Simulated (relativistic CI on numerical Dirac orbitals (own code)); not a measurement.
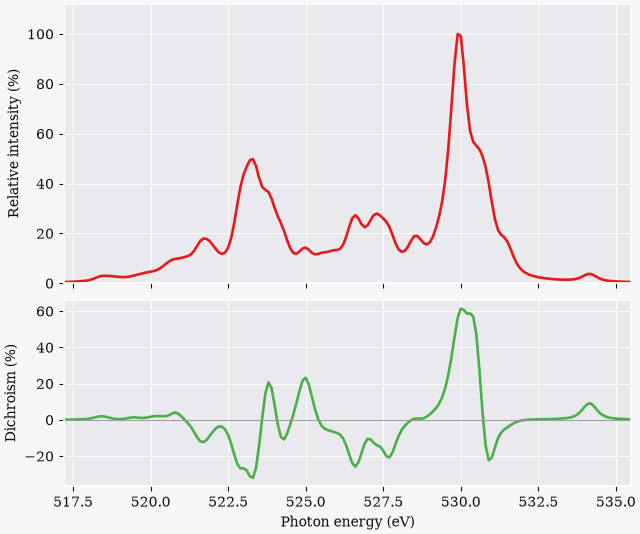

Computed core-level spectrum (absorption) of an ion of charge +4 in a field of Td symmetry with 10Dq = −7,550 cm⁻¹. Multiplet model: relativistic Dirac–Coulomb–Breit theory, one configuration a step, Slater integrals scaled by 0.9, 300 K, Voigt broadening (Lorentzian 0.4 eV, Gaussian 0.3 eV full widths), computed with a radial Dirac CI code. Dichroism is for the ground state at zero temperature, magnetised by an exchange field of 10 meV on Sz.

**Identify the element and the shell or line.**

L₂,₃ X-ray absorption of V⁴⁺ (vanadium, Z = 23), initial configuration [Ar] 3d. The main maxima lie at 521.7 eV (18), 523.3 eV (50), 525.0 eV (14), 526.6 eV (27), 527.3 eV (28), 528.6 eV (19) and 529.9 eV (100), heights in % of the largest; the centroid is at 527.0 eV. The ground state has S = 0.50. The circular dichroism (Δm = −1 less Δm = +1) is largest at 530.0 eV, 61 % of the isotropic maximum. The magnetised ground state has ⟨Lz⟩ = 0.13 and ⟨Sz⟩ = −0.50.

Caveat: free-ion energies, so absolute edge positions are off by a few eV from solids.
